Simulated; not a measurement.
# Molecular dynamics, with input and output: AlNH₆S (part 1 of 3)

AlNH₆S, computed with RKS PBE0/def2-SVP.

It belongs to a series of runs on one base structure; here: dynamics from the highest image of the converged band. Figures and captions count atoms from 1; the log counts them from 0 in places.

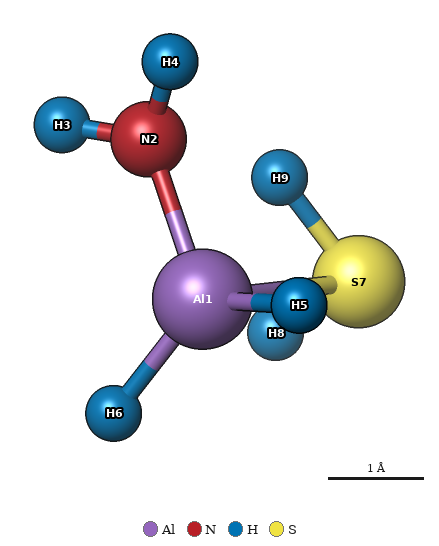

*The structure as given in the input (ball-and-stick view, seen at a tilt; atoms are numbered from 1 in the order of the input). Sticks mark near contacts.*

Summary

| quantity | value |
| --- | --- |
| outcome | finished |
| mean temperature over the second half | 156 K |
| trajectory | 200 steps, 100 fs |
| ensemble | nve |
| temperature in the input | 300.0 K |
| time step | 0.5 fs |
| potential energy (last step) | −19005.2115 eV |
| mean-field energy (last step) | −19005.2115 eV |
| largest force (length of the vector) (last step) | 1.546 eV/Å |
| hardware | 1 thread of Intel Xeon @ 2.50GHz (Skylake/Cascade Lake), 32 GiB of memory available, shared host |
| wall time | 11 min |
| peak memory | 0.17 GiB |

Remarks

So short a trajectory is not equilibrated.

The input
```yaml
crystal:
  periodic: [false, false, false]
  atoms:
    - { symbol: Al, position_ang: [-0.017135, 0.13348, 0.237927] }
    - { symbol: "N", position_ang: [-0.021246, -0.036515, 2.071298] }
    - { symbol: H, position_ang: [-0.816605, -0.431676, 2.566178] }
    - { symbol: H, position_ang: [0.824018, -0.28143, 2.581142] }
    - { symbol: H, position_ang: [1.410254, 0.069844, -0.460739] }
    - { symbol: H, position_ang: [-1.395938, -0.199012, -0.488089] }
    - { symbol: S, position_ang: [-0.278061, 2.711124, 0.671712] }
    - { symbol: H, position_ang: [-1.628585, 2.675834, 0.676042] }
    - { symbol: H, position_ang: [-0.188101, 1.875647, 1.79133] }
basis:
  gaussian: { orbitals: def2-SVP }
hamiltonian:
  xc: pbe0
md:
  timestep: 0.5
  n_steps: 200
  ensemble: nve
  temperature: 300.0
  initial_velocities: maxwell_boltzmann
  seed: 8692
```

Launched with:
```bash
dft run input.yaml --threads 1 --pin off --max-ram 2048MiB --backend cpu --events-out ev --progress --plain --runs-dir out
```

Log
```
Engine: dft, x86_64-unknown-linux-gnu
Functional definition: PBE0
  parameter a = 0.25
  parameter kappa = 0.804
  parameter beta = 0.06672455060314922
  exchange = (1 - a)*pbe_x(kappa = kappa, mu = beta*pi^2/3) + a*exact_x
  correlation = pbe_c(beta = beta)
830 factors; integrals over basis functions are off by at most 4.6e-4 eV
mean field evaluation 1: about -18999.7319 eV, gradient 5.2e1 eV
mean field evaluation 2: about -18989.0224 eV, gradient 8.1e1 eV
mean field evaluation 4: about -19005.3328 eV, gradient 2.5e0 eV
mean field evaluation 8: about -19005.3622 eV, gradient 5.4e-2 eV
mean field evaluation 16: about -19005.3623 eV, gradient 2.9e-5 eV
mean field -19005.36225293 eV, -698.4341804979 hartree, gradient 2.9e-5 eV, S^2 0.000000; 0 other end points of the search recorded, 0 dependent functions left out
the calculation of the forces begins
reference -19005.36228136 eV, -698.4341815428 hartree; 21, 21 occupied and 59, 59 virtual orbitals, 830 factors
md step     0: t =     0.00 fs  T =   300.0 K  F+E_penalty+E_count = -19005.36225293 eV  E_kin = 0.271446 eV  conserved = -19005.09080693 eV  (25 SCF iters)
these checks for a lower state are left out or cut short: starts, cluster_reference, orbital_swaps, neighbouring_geometries, increment
830 factors; integrals over basis functions are off by at most 4.7e-4 eV
mean field -19005.35558422 eV, -698.4339354273 hartree, gradient 8.6e-6 eV, S^2 0.000000; 0 other end points of the search recorded, 0 dependent functions left out
the calculation of the forces begins
reference -19005.35561269 eV, -698.4339364736 hartree; 21, 21 occupied and 59, 59 virtual orbitals, 830 factors
md step     1: t =     0.50 fs  T =   292.8 K  F+E_penalty+E_count = -19005.35558422 eV  E_kin = 0.264939 eV  conserved = -19005.09064517 eV  (28 SCF iters)
[... from here on the SCF iterations and repeated set-up lines of each step are left out, up to the last step ...]
md step     2: t =     1.00 fs  T =   272.7 K  F+E_penalty+E_count = -19005.33704955 eV  E_kin = 0.246733 eV  conserved = -19005.09031649 eV  (28 SCF iters)
md step     3: t =     1.50 fs  T =   245.0 K  F+E_penalty+E_count = -19005.31165638 eV  E_kin = 0.221717 eV  conserved = -19005.08993981 eV  (28 SCF iters)
md step     4: t =     2.00 fs  T =   216.2 K  F+E_penalty+E_count = -19005.28525977 eV  E_kin = 0.195640 eV  conserved = -19005.08961995 eV  (29 SCF iters)
md step     5: t =     2.50 fs  T =   191.7 K  F+E_penalty+E_count = -19005.26288009 eV  E_kin = 0.173453 eV  conserved = -19005.08942754 eV  (24 SCF iters)
md step     6: t =     3.00 fs  T =   174.8 K  F+E_penalty+E_count = -19005.24755551 eV  E_kin = 0.158164 eV  conserved = -19005.08939162 eV  (24 SCF iters)
md step     7: t =     3.50 fs  T =   166.2 K  F+E_penalty+E_count = -19005.23986420 eV  E_kin = 0.150364 eV  conserved = -19005.08950028 eV  (23 SCF iters)
md step     8: t =     4.00 fs  T =   164.0 K  F+E_penalty+E_count = -19005.23811953 eV  E_kin = 0.148416 eV  conserved = -19005.08970395 eV  (24 SCF iters)
md step     9: t =     4.50 fs  T =   165.0 K  F+E_penalty+E_count = -19005.23917776 eV  E_kin = 0.149254 eV  conserved = -19005.08992345 eV  (24 SCF iters)
md step    10: t =     5.00 fs  T =   165.4 K  F+E_penalty+E_count = -19005.23970222 eV  E_kin = 0.149632 eV  conserved = -19005.09007008 eV  (28 SCF iters)
md step    11: t =     5.50 fs  T =   163.0 K  F+E_penalty+E_count = -19005.23753363 eV  E_kin = 0.147450 eV  conserved = -19005.09008372 eV  (29 SCF iters)
md step    12: t =     6.00 fs  T =   157.6 K  F+E_penalty+E_count = -19005.23257473 eV  E_kin = 0.142600 eV  conserved = -19005.08997437 eV  (29 SCF iters)
md step    13: t =     6.50 fs  T =   151.1 K  F+E_penalty+E_count = -19005.22658310 eV  E_kin = 0.136752 eV  conserved = -19005.08983157 eV  (29 SCF iters)
md step    14: t =     7.00 fs  T =   145.9 K  F+E_penalty+E_count = -19005.22178666 eV  E_kin = 0.132016 eV  conserved = -19005.08977076 eV  (29 SCF iters)
md step    15: t =     7.50 fs  T =   142.9 K  F+E_penalty+E_count = -19005.21915471 eV  E_kin = 0.129312 eV  conserved = -19005.08984287 eV  (28 SCF iters)
md step    16: t =     8.00 fs  T =   141.1 K  F+E_penalty+E_count = -19005.21763600 eV  E_kin = 0.127644 eV  conserved = -19005.08999221 eV  (28 SCF iters)
md step    17: t =     8.50 fs  T =   138.0 K  F+E_penalty+E_count = -19005.21497002 eV  E_kin = 0.124863 eV  conserved = -19005.09010723 eV  (29 SCF iters)
md step    18: t =     9.00 fs  T =   131.8 K  F+E_penalty+E_count = -19005.20934795 eV  E_kin = 0.119237 eV  conserved = -19005.09011084 eV  (26 SCF iters)
md step    19: t =     9.50 fs  T =   122.2 K  F+E_penalty+E_count = -19005.20060660 eV  E_kin = 0.110601 eV  conserved = -19005.09000593 eV  (29 SCF iters)
md step    20: t =    10.00 fs  T =   111.0 K  F+E_penalty+E_count = -19005.19025177 eV  E_kin = 0.100399 eV  conserved = -19005.08985260 eV  (29 SCF iters)
md step    21: t =    10.50 fs  T =   100.4 K  F+E_penalty+E_count = -19005.18058965 eV  E_kin = 0.090871 eV  conserved = -19005.08971873 eV  (29 SCF iters)
md step    22: t =    11.00 fs  T =    92.9 K  F+E_penalty+E_count = -19005.17367789 eV  E_kin = 0.084030 eV  conserved = -19005.08964812 eV  (22 SCF iters)
md step    23: t =    11.50 fs  T =    89.5 K  F+E_penalty+E_count = -19005.17060688 eV  E_kin = 0.080952 eV  conserved = -19005.08965447 eV  (22 SCF iters)
md step    24: t =    12.00 fs  T =    90.1 K  F+E_penalty+E_count = -19005.17124110 eV  E_kin = 0.081511 eV  conserved = -19005.08973017 eV  (29 SCF iters)
md step    25: t =    12.50 fs  T =    93.4 K  F+E_penalty+E_count = -19005.17432431 eV  E_kin = 0.084470 eV  conserved = -19005.08985384 eV  (29 SCF iters)
md step    26: t =    13.00 fs  T =    97.1 K  F+E_penalty+E_count = -19005.17784357 eV  E_kin = 0.087853 eV  conserved = -19005.08999044 eV  (29 SCF iters)
md step    27: t =    13.50 fs  T =    99.0 K  F+E_penalty+E_count = -19005.17962607 eV  E_kin = 0.089536 eV  conserved = -19005.09009052 eV  (29 SCF iters)
md step    28: t =    14.00 fs  T =    97.3 K  F+E_penalty+E_count = -19005.17815464 eV  E_kin = 0.088057 eV  conserved = -19005.09009727 eV  (29 SCF iters)
md step    29: t =    14.50 fs  T =    92.3 K  F+E_penalty+E_count = -19005.17345037 eV  E_kin = 0.083478 eV  conserved = -19005.08997273 eV  (29 SCF iters)
md step    30: t =    15.00 fs  T =    86.0 K  F+E_penalty+E_count = -19005.16759681 eV  E_kin = 0.077857 eV  conserved = -19005.08973953 eV  (24 SCF iters)
md step    31: t =    15.50 fs  T =    82.7 K  F+E_penalty+E_count = -19005.16430609 eV  E_kin = 0.074804 eV  conserved = -19005.08950253 eV  (24 SCF iters)
md step    32: t =    16.00 fs  T =    86.0 K  F+E_penalty+E_count = -19005.16725863 eV  E_kin = 0.077849 eV  conserved = -19005.08940957 eV  (23 SCF iters)
md step    33: t =    16.50 fs  T =    97.6 K  F+E_penalty+E_count = -19005.17786330 eV  E_kin = 0.088311 eV  conserved = -19005.08955251 eV  (24 SCF iters)
md step    34: t =    17.00 fs  T =   115.0 K  F+E_penalty+E_count = -19005.19390505 eV  E_kin = 0.104018 eV  conserved = -19005.08988743 eV  (24 SCF iters)
md step    35: t =    17.50 fs  T =   132.6 K  F+E_penalty+E_count = -19005.21022441 eV  E_kin = 0.119969 eV  conserved = -19005.09025564 eV  (29 SCF iters)
md step    36: t =    18.00 fs  T =   144.4 K  F+E_penalty+E_count = -19005.22111962 eV  E_kin = 0.130632 eV  conserved = -19005.09048717 eV  (29 SCF iters)
md step    37: t =    18.50 fs  T =   146.4 K  F+E_penalty+E_count = -19005.22295531 eV  E_kin = 0.132461 eV  conserved = -19005.09049427 eV  (28 SCF iters)
md step    38: t =    19.00 fs  T =   138.5 K  F+E_penalty+E_count = -19005.21557130 eV  E_kin = 0.125280 eV  conserved = -19005.09029153 eV  (26 SCF iters)
md step    39: t =    19.50 fs  T =   123.9 K  F+E_penalty+E_count = -19005.20211347 eV  E_kin = 0.112151 eV  conserved = -19005.08996283 eV  (29 SCF iters)
md step    40: t =    20.00 fs  T =   108.5 K  F+E_penalty+E_count = -19005.18775362 eV  E_kin = 0.098139 eV  conserved = -19005.08961453 eV  (29 SCF iters)
md step    41: t =    20.50 fs  T =    98.0 K  F+E_penalty+E_count = -19005.17799887 eV  E_kin = 0.088653 eV  conserved = -19005.08934562 eV  (23 SCF iters)
md step    42: t =    21.00 fs  T =    97.1 K  F+E_penalty+E_count = -19005.17710379 eV  E_kin = 0.087875 eV  conserved = -19005.08922924 eV  (23 SCF iters)
md step    43: t =    21.50 fs  T =   107.9 K  F+E_penalty+E_count = -19005.18690040 eV  E_kin = 0.097600 eV  conserved = -19005.08930000 eV  (23 SCF iters)
md step    44: t =    22.00 fs  T =   129.0 K  F+E_penalty+E_count = -19005.20627003 eV  E_kin = 0.116729 eV  conserved = -19005.08954098 eV  (23 SCF iters)
md step    45: t =    22.50 fs  T =   156.5 K  F+E_penalty+E_count = -19005.23144643 eV  E_kin = 0.141568 eV  conserved = -19005.08987871 eV  (24 SCF iters)
md step    46: t =    23.00 fs  T =   184.6 K  F+E_penalty+E_count = -19005.25719521 eV  E_kin = 0.166997 eV  conserved = -19005.09019842 eV  (28 SCF iters)
md step    47: t =    23.50 fs  T =   208.0 K  F+E_penalty+E_count = -19005.27860175 eV  E_kin = 0.188216 eV  conserved = -19005.09038552 eV  (28 SCF iters)
md step    48: t =    24.00 fs  T =   223.7 K  F+E_penalty+E_count = -19005.29281355 eV  E_kin = 0.202431 eV  conserved = -19005.09038234 eV  (28 SCF iters)
md step    49: t =    24.50 fs  T =   231.7 K  F+E_penalty+E_count = -19005.29987616 eV  E_kin = 0.209646 eV  conserved = -19005.09023050 eV  (28 SCF iters)
md step    50: t =    25.00 fs  T =   234.3 K  F+E_penalty+E_count = -19005.30207179 eV  E_kin = 0.212017 eV  conserved = -19005.09005473 eV  (28 SCF iters)
md step    51: t =    25.50 fs  T =   234.4 K  F+E_penalty+E_count = -19005.30203664 eV  E_kin = 0.212056 eV  conserved = -19005.08998063 eV  (28 SCF iters)
md step    52: t =    26.00 fs  T =   233.0 K  F+E_penalty+E_count = -19005.30089276 eV  E_kin = 0.210852 eV  conserved = -19005.09004085 eV  (28 SCF iters)
md step    53: t =    26.50 fs  T =   229.4 K  F+E_penalty+E_count = -19005.29775792 eV  E_kin = 0.207603 eV  conserved = -19005.09015521 eV  (28 SCF iters)
md step    54: t =    27.00 fs  T =   221.8 K  F+E_penalty+E_count = -19005.29092238 eV  E_kin = 0.200720 eV  conserved = -19005.09020255 eV  (28 SCF iters)
md step    55: t =    27.50 fs  T =   209.5 K  F+E_penalty+E_count = -19005.27965428 eV  E_kin = 0.189540 eV  conserved = -19005.09011424 eV  (28 SCF iters)
md step    56: t =    28.00 fs  T =   193.8 K  F+E_penalty+E_count = -19005.26525857 eV  E_kin = 0.175346 eV  conserved = -19005.08991252 eV  (28 SCF iters)
md step    57: t =    28.50 fs  T =   178.0 K  F+E_penalty+E_count = -19005.25078105 eV  E_kin = 0.161098 eV  conserved = -19005.08968350 eV  (29 SCF iters)
md step    58: t =    29.00 fs  T =   166.0 K  F+E_penalty+E_count = -19005.23971901 eV  E_kin = 0.150196 eV  conserved = -19005.08952311 eV  (26 SCF iters)
md step    59: t =    29.50 fs  T =   160.3 K  F+E_penalty+E_count = -19005.23454556 eV  E_kin = 0.145052 eV  conserved = -19005.08949331 eV  (24 SCF iters)
md step    60: t =    30.00 fs  T =   161.5 K  F+E_penalty+E_count = -19005.23573106 eV  E_kin = 0.146127 eV  conserved = -19005.08960440 eV  (24 SCF iters)
md step    61: t =    30.50 fs  T =   167.7 K  F+E_penalty+E_count = -19005.24155986 eV  E_kin = 0.151740 eV  conserved = -19005.08982011 eV  (29 SCF iters)
md step    62: t =    31.00 fs  T =   175.3 K  F+E_penalty+E_count = -19005.24868954 eV  E_kin = 0.158616 eV  conserved = -19005.09007315 eV  (28 SCF iters)
md step    63: t =    31.50 fs  T =   180.1 K  F+E_penalty+E_count = -19005.25321586 eV  E_kin = 0.162933 eV  conserved = -19005.09028274 eV  (28 SCF iters)
md step    64: t =    32.00 fs  T =   178.6 K  F+E_penalty+E_count = -19005.25195880 eV  E_kin = 0.161587 eV  conserved = -19005.09037174 eV  (28 SCF iters)
md step    65: t =    32.50 fs  T =   169.5 K  F+E_penalty+E_count = -19005.24366929 eV  E_kin = 0.153378 eV  conserved = -19005.09029095 eV  (28 SCF iters)
md step    66: t =    33.00 fs  T =   154.4 K  F+E_penalty+E_count = -19005.22976868 eV  E_kin = 0.139720 eV  conserved = -19005.09004838 eV  (28 SCF iters)
md step    67: t =    33.50 fs  T =   137.5 K  F+E_penalty+E_count = -19005.21416038 eV  E_kin = 0.124428 eV  conserved = -19005.08973236 eV  (28 SCF iters)
md step    68: t =    34.00 fs  T =   124.1 K  F+E_penalty+E_count = -19005.20180949 eV  E_kin = 0.112316 eV  conserved = -19005.08949372 eV  (24 SCF iters)
md step    69: t =    34.50 fs  T =   118.2 K  F+E_penalty+E_count = -19005.19641958 eV  E_kin = 0.106951 eV  conserved = -19005.08946856 eV  (24 SCF iters)
md step    70: t =    35.00 fs  T =   120.1 K  F+E_penalty+E_count = -19005.19839083 eV  E_kin = 0.108710 eV  conserved = -19005.08968103 eV  (23 SCF iters)
md step    71: t =    35.50 fs  T =   126.5 K  F+E_penalty+E_count = -19005.20447780 eV  E_kin = 0.114465 eV  conserved = -19005.09001256 eV  (29 SCF iters)
md step    72: t =    36.00 fs  T =   131.8 K  F+E_penalty+E_count = -19005.20957253 eV  E_kin = 0.119294 eV  conserved = -19005.09027841 eV  (29 SCF iters)
md step    73: t =    36.50 fs  T =   131.7 K  F+E_penalty+E_count = -19005.20949734 eV  E_kin = 0.119151 eV  conserved = -19005.09034601 eV  (28 SCF iters)
md step    74: t =    37.00 fs  T =   124.7 K  F+E_penalty+E_count = -19005.20304864 eV  E_kin = 0.112845 eV  conserved = -19005.09020372 eV  (28 SCF iters)
md step    75: t =    37.50 fs  T =   113.1 K  F+E_penalty+E_count = -19005.19225506 eV  E_kin = 0.102315 eV  conserved = -19005.08994000 eV  (28 SCF iters)
md step    76: t =    38.00 fs  T =   101.0 K  F+E_penalty+E_count = -19005.18108522 eV  E_kin = 0.091408 eV  conserved = -19005.08967705 eV  (28 SCF iters)
md step    77: t =    38.50 fs  T =    92.9 K  F+E_penalty+E_count = -19005.17358461 eV  E_kin = 0.084075 eV  conserved = -19005.08950916 eV  (28 SCF iters)
md step    78: t =    39.00 fs  T =    91.6 K  F+E_penalty+E_count = -19005.17238727 eV  E_kin = 0.082912 eV  conserved = -19005.08947558 eV  (26 SCF iters)
md step    79: t =    39.50 fs  T =    97.8 K  F+E_penalty+E_count = -19005.17805421 eV  E_kin = 0.088488 eV  conserved = -19005.08956580 eV  (24 SCF iters)
md step    80: t =    40.00 fs  T =   109.9 K  F+E_penalty+E_count = -19005.18919776 eV  E_kin = 0.099459 eV  conserved = -19005.08973864 eV  (24 SCF iters)
md step    81: t =    40.50 fs  T =   125.1 K  F+E_penalty+E_count = -19005.20311820 eV  E_kin = 0.113179 eV  conserved = -19005.08993882 eV  (28 SCF iters)
md step    82: t =    41.00 fs  T =   139.9 K  F+E_penalty+E_count = -19005.21669036 eV  E_kin = 0.126583 eV  conserved = -19005.09010705 eV  (28 SCF iters)
md step    83: t =    41.50 fs  T =   151.5 K  F+E_penalty+E_count = -19005.22731367 eV  E_kin = 0.137122 eV  conserved = -19005.09019124 eV  (28 SCF iters)
md step    84: t =    42.00 fs  T =   158.6 K  F+E_penalty+E_count = -19005.23371708 eV  E_kin = 0.143548 eV  conserved = -19005.09016912 eV  (28 SCF iters)
md step    85: t =    42.50 fs  T =   161.6 K  F+E_penalty+E_count = -19005.23628259 eV  E_kin = 0.146213 eV  conserved = -19005.09006912 eV  (28 SCF iters)
```
